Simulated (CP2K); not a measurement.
# CH2I2 (diiodomethane) at BLYP-D3(BJ)/DZVP-MOLOPT-SR-GTH (core potential)

Aim: the vertical ionisation energy of CH2I2 (diiodomethane) at BLYP-D3(BJ)/DZVP-MOLOPT-SR-GTH (core potential), from 2 runs. 

The calculation is run with CP2K 2026.2.

1 further run of the same task is left out (set aside as unsound or not needed).

**1. The system as given**

CH2I2: 5 atoms, total charge 0, spin state singlet. SMILES: `ICI`. The coordinates come from a PBE0-D4/def2-TZVP relaxation.

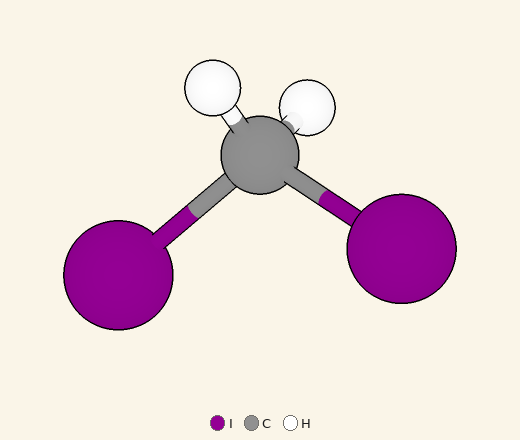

Viewed from a chosen angle; iodine purple, carbon grey, hydrogen white.

**2. The energy at BLYP-D3(BJ)/DZVP-MOLOPT-SR-GTH (core potential)**

The input, mol.inp:

```
&GLOBAL
   PROJECT mol
   RUN_TYPE ENERGY
   PRINT_LEVEL MEDIUM
&END GLOBAL
&FORCE_EVAL
   METHOD QS
   &DFT
      BASIS_SET_FILE_NAME BASIS_MOLOPT
      POTENTIAL_FILE_NAME GTH_POTENTIALS
      &QS
         METHOD GPW
         EPS_DEFAULT 1.0E-10
      &END QS
      &MGRID
         CUTOFF 400
         REL_CUTOFF 50
         NGRIDS 4
      &END MGRID
      &POISSON
         PERIODIC NONE
         POISSON_SOLVER MULTIPOLE
      &END POISSON
      &SCF
         SCF_GUESS ATOMIC
         EPS_SCF 1.0E-06
         MAX_SCF 100
         ADDED_MOS 3
         &DIAGONALIZATION
            ALGORITHM STANDARD
         &END DIAGONALIZATION
         &MIXING
            METHOD PULAY_MIXING
            ALPHA 0.2
            NBUFFER 8
         &END MIXING
      &END SCF
      &XC
         &XC_FUNCTIONAL BLYP
         &END XC_FUNCTIONAL
         &VDW_POTENTIAL
            POTENTIAL_TYPE PAIR_POTENTIAL
            &PAIR_POTENTIAL
               TYPE DFTD3(BJ)
               PARAMETER_FILE_NAME dftd3.dat
               REFERENCE_FUNCTIONAL BLYP
               R_CUTOFF 15
            &END PAIR_POTENTIAL
         &END VDW_POTENTIAL
      &END XC
      &PRINT
         &MOMENTS
            PERIODIC F
            REFERENCE COM
            MAX_MOMENT 1
         &END MOMENTS
         &MO ON
            ENERGIES T
            OCCUPATION_NUMBERS T
            NDIGITS 6
            &EACH
               QS_SCF 0
            &END EACH
            ADD_LAST NUMERIC
         &END MO
         &HIRSHFELD OFF
         &END HIRSHFELD
      &END PRINT
   &END DFT
   &SUBSYS
      &CELL
         ABC 9.6 9.1 9.6
         PERIODIC NONE
      &END CELL
      &COORD
         SCALED T
         I    0.36798438   0.38324176   0.63403646
         C    0.42175521   0.50294505   0.45209896
         I    0.63603646   0.49792308   0.39794271
         H    0.39359896   0.61675824   0.46979688
         H    0.36396354   0.45593407   0.36596354
      &END COORD
      &KIND I
         BASIS_SET DZVP-MOLOPT-SR-GTH-q7
         POTENTIAL GTH-BLYP-q7
      &END KIND
      &KIND C
         BASIS_SET DZVP-MOLOPT-SR-GTH-q4
         POTENTIAL GTH-BLYP-q4
      &END KIND
      &KIND H
         BASIS_SET DZVP-MOLOPT-SR-GTH-q1
         POTENTIAL GTH-BLYP-q1
      &END KIND
   &END SUBSYS
&END FORCE_EVAL
```

Launch:

```bash
$ OMP_NUM_THREADS=1 cp2k.psmp -i mol.inp -o mol.out
```

Log:

```text
CP2K| version string:                                       CP2K version 2026.2
[...]
 GLOBAL| Method name                                                        CP2K
[...]
 GLOBAL| Run type                                                         ENERGY
[...]
 DFT| Spin restricted Kohn-Sham (RKS) calculation                            RKS
 DFT| Multiplicity                                                             1
[...]
 DFT| Charge                                                                   0
[...]
 FUNCTIONAL| BECKE88:
 FUNCTIONAL| LYP:
[...]
 QS| Method:                                                                 GPW
[...]
 QS| Density cutoff [a.u.]:                                                200.0
[...]
 QS| Relative density cutoff [a.u.]:                                        25.0
[...]
                             - Atoms:                                          5
[...]
                             - Spherical basis functions:                     49
[...]
 Number of electrons:                                                         20
[...]
     1 NoMix/Diag. 0.20E+00    0.7     0.85238706       -29.3839290789 -2.94E+01
[...]
    13 Pulay/Diag. 0.20E+00    0.8     0.00000042       -29.6445774010 -5.58E-07
  *** SCF run converged in    13 steps ***
[...]
  Overlap energy of the core charge distribution:               0.00000073390577
  Self energy of the core charge distribution:                -65.53852553590481
  Core Hamiltonian energy:                                     15.06110109511897
  Hartree energy:                                              27.66708228719097
  Exchange-correlation energy:                                 -6.82190204598011
  Dispersion energy:                                           -0.01233393533459
  Total energy:                                               -29.64457740100381
[...]
                     Mulliken Population Analysis
 #  Atom  Element  Kind  Atomic population                           Net charge
       1     I        1          6.953663                              0.046337
       2     C        2          4.282436                             -0.282436
       3     I        1          6.951038                              0.048962
       4     H        3          0.905979                              0.094021
       5     H        3          0.906884                              0.093116
 # Total charge                             20.000000                  0.000000
[...]
  Dipole moment [Debye]
    X= -0.5925029E+00 Y=  0.4812576E+00 Z= -0.4988599E+00  Total=      0.9118825
 ENERGY| Total FORCE_EVAL ( QS ) energy [hartree]            -29.644577401003811
[...]
```

Run time: 12 s. Hardware: 1 thread of Arm Neoverse V2, shared host; peak memory 1.2 GiB.

**3. The doublet cation**

The input, molecule.xyz:

```xyz
5

I     -0.649400    -0.998600     1.624400
C     -0.133200     0.090700    -0.122200
I      1.923900     0.045000    -0.642100
H     -0.403500     1.126400     0.047700
H     -0.688000    -0.337100    -0.949100
```

The input, qs.inp:

```
&GLOBAL
   PROJECT_NAME qs
   RUN_TYPE ENERGY
   PRINT_LEVEL MEDIUM
&END
&FORCE_EVAL
   METHOD QUICKSTEP
   &DFT
      BASIS_SET_FILE_NAME BASIS_MOLOPT
      POTENTIAL_FILE_NAME GTH_POTENTIALS
      CHARGE 1
      MULTIPLICITY 2
      UKS T
      &QS
         METHOD GPW
         EPS_DEFAULT 1.0E-10
      &END
      &MGRID
         CUTOFF 400
         REL_CUTOFF 50
         NGRIDS 4
      &END
      &POISSON
         PERIODIC NONE
         POISSON_SOLVER MULTIPOLE
      &END
      &SCF
         SCF_GUESS ATOMIC
         EPS_SCF 1.0E-06
         MAX_SCF 30
         &OT ON
            MINIMIZER DIIS
            PRECONDITIONER FULL_ALL
         &END
         &OUTER_SCF
            EPS_SCF 1.0E-06
            MAX_SCF 5
         &END
      &END
      &XC
         &XC_FUNCTIONAL BLYP
         &END
         &VDW_POTENTIAL
            POTENTIAL_TYPE PAIR_POTENTIAL
            &PAIR_POTENTIAL
               TYPE DFTD3(BJ)
               PARAMETER_FILE_NAME dftd3.dat
               REFERENCE_FUNCTIONAL BLYP
               R_CUTOFF 15
            &END
         &END
      &END
      &PRINT
         &MOMENTS
            PERIODIC F
            REFERENCE COM
            MAX_MOMENT 1
         &END
         &MO_CUBES
            NLUMO 1
            NHOMO -1
            WRITE_CUBE F
         &END
         &HIRSHFELD OFF
         &END
      &END
   &END
   &SUBSYS
      &CELL
         ABC [angstrom] 9.6 9.1 9.6
         PERIODIC NONE
      &END
      &TOPOLOGY
         COORD_FILE_NAME molecule.xyz
         COORD_FILE_FORMAT XYZ
         &CENTER_COORDINATES
         &END
      &END
      &KIND I
         BASIS_SET DZVP-MOLOPT-SR-GTH-q7
         POTENTIAL GTH-BLYP-q7
      &END
      &KIND C
         BASIS_SET DZVP-MOLOPT-SR-GTH-q4
         POTENTIAL GTH-BLYP-q4
      &END
      &KIND H
         BASIS_SET DZVP-MOLOPT-SR-GTH-q1
         POTENTIAL GTH-BLYP-q1
      &END
   &END
&END
```

Launch:

```bash
$ OMP_NUM_THREADS=1 cp2k.psmp -i qs.inp > qs.out 2>&1
```

Log:

```text
CP2K| version string:                                       CP2K version 2026.2
[...]
 GLOBAL| Method name                                                        CP2K
[...]
 GLOBAL| Run type                                                         ENERGY
[...]
 DFT| Spin unrestricted (spin-polarized) Kohn-Sham calculation               UKS
 DFT| Multiplicity                                                             2
[...]
 DFT| Charge                                                                   1
[...]
 FUNCTIONAL| BECKE88:
 FUNCTIONAL| LYP:
[...]
 QS| Method:                                                                 GPW
[...]
 QS| Density cutoff [a.u.]:                                                200.0
[...]
 QS| Relative density cutoff [a.u.]:                                        25.0
[...]
                             - Atoms:                                          5
[...]
                             - Spherical basis functions:                     49
[...]
 Number of electrons:                                                         10
[...]
     1 OT DIIS     0.15E+00    1.3     0.10460445       -28.3512987051 -2.84E+01
[...]
    14 OT DIIS     0.15E+00    1.4     0.00000054       -29.3241195505 -8.98E-10
  *** SCF run converged in    14 steps ***
[...]
  Overlap energy of the core charge distribution:               0.00000073390616
  Self energy of the core charge distribution:                -65.53852553590481
  Core Hamiltonian energy:                                     14.75598730322474
  Hartree energy:                                              28.00960109385711
  Exchange-correlation energy:                                 -6.53884921030294
  Dispersion energy:                                           -0.01233393530670
  Total energy:                                               -29.32411955052644
[...]
                     Mulliken Population Analysis
 #  Atom  Element  Kind  Atomic population (alpha,beta) Net charge  Spin moment
       1     I        1         3.504492     2.992117     0.503391     0.512376
       2     C        2         2.107510     2.139476    -0.246986    -0.031966
       3     I        1         3.505351     2.986836     0.507814     0.518515
       4     H        3         0.441139     0.440590     0.118271     0.000549
       5     H        3         0.441508     0.440982     0.117510     0.000525
 # Total charge and spin       10.000000     9.000000     1.000000     1.000000
[...]
  Dipole moment [Debye]
    X= -0.9231622E+00 Y=  0.7267888E+00 Z= -0.7784910E+00  Total=      1.4094320
[...]
 HOMO - LUMO gap [eV] :    0.102166
 ENERGY| Total FORCE_EVAL ( QS ) energy [hartree]            -29.324119550526436
[...]
```

Run time: 68 s. Hardware: 1 thread of Arm Neoverse V2, shared host; peak memory 0.95 GiB.

**4. Outcome**

Level: BLYP-D3(BJ)/DZVP-MOLOPT-SR-GTH (core potential).

```
                                          quantity          value
                       singlet CH2I2: total energy   -29.64458 Eh
                      singlet CH2I2: dipole moment         0.91 D
                        singlet CH2I2: HOMO energy       -5.84 eV
                        singlet CH2I2: LUMO energy       -2.27 eV
                      singlet CH2I2: HOMO–LUMO gap        3.57 eV
                  singlet CH2I2: dispersion energy  -32.38 kJ/mol
                      doublet cation: total energy   -29.32412 Eh
doublet cation: HOMO energy (highest over α and β)      -11.71 eV
 doublet cation: LUMO energy (lowest over α and β)      -11.61 eV
                 doublet cation: dispersion energy  -32.38 kJ/mol
                              doublet cation: ⟨S²⟩          0.753
vertical ionisation energy (to the doublet cation)       8.720 eV
```

What this shows: Removing an electron at fixed nuclei costs 8.72 eV (201 kcal/mol). −ε(HOMO) before ionisation, 5.84 eV, is 2.88 eV below this ionisation energy.
